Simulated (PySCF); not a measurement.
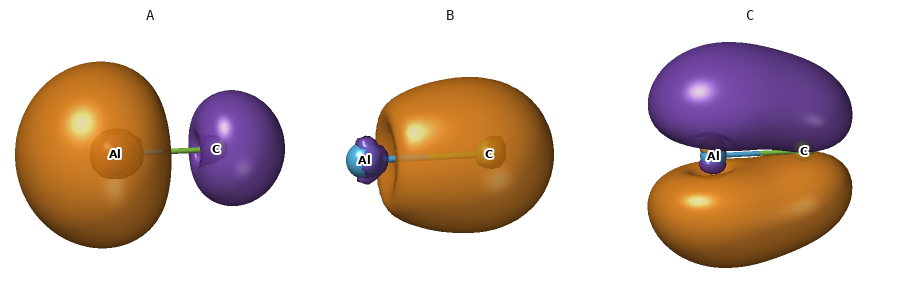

AlC (quartet). Three frontier β-spin orbitals, each drawn at the value that holds 80 % of its norm (orange and purple are the two phases), in no order; of a degenerate pair one member is drawn.

Computed with PySCF 2.14.0, PBE0/x2c-TZVPPall, spin-free X2C-1e, Gaussian nucleus, at a bond length of 1.969 Å.

Label each orbital by symmetry, say whether it is occupied, and order them by energy.

Answer. Orbital B: σ, occupied in this spin, −13.49 eV; mainly on C (70 %).
Orbital A: σ, occupied in this spin, −7.43 eV; mainly on Al (80 %).
Orbital C: π, empty in this spin, −2.65 eV; bonding, with no node between the atoms.
